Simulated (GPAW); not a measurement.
# Eigenchannels: Bi chain with one Pt atom in line

The transmission of a Bi chain with one Pt atom in line is taken apart here into eigenchannels, independent ways through the junction (PBE in GPAW, DZP basis). They are numbered by size at each energy, so that one number can stand for different waves at different energies. The atoms stand where they were built, without relaxation. Spin–orbit coupling is left out, which changes the bands of Bi strongly. Both spins are treated alike.

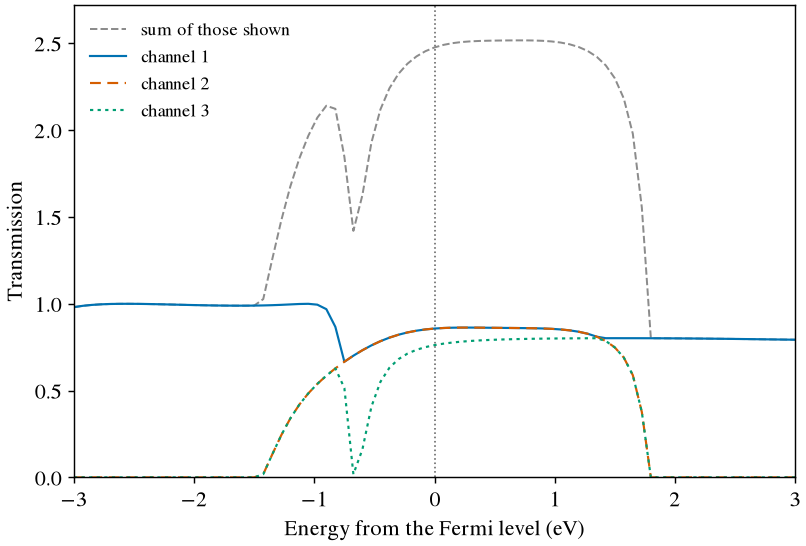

At the Fermi level channel 1, channel 2 and channel 3 pass 0.86, 0.86 and 0.76 of an electron wave for each spin. In this window channel 2 passes more than a tenth only between −1.35 and 1.73 eV. The leads are straight, evenly spaced chains, which a free chain of such atoms needn't be.

Values given without a source come from calculations.

Run time: 27 s on 1 thread of Arm Neoverse V2, shared host (GPAW, transmission, PBE, LCAO, Bi8Pt, 9 atoms, k-mesh 1×1×3, basis dzp, transverse mesh 1×1).
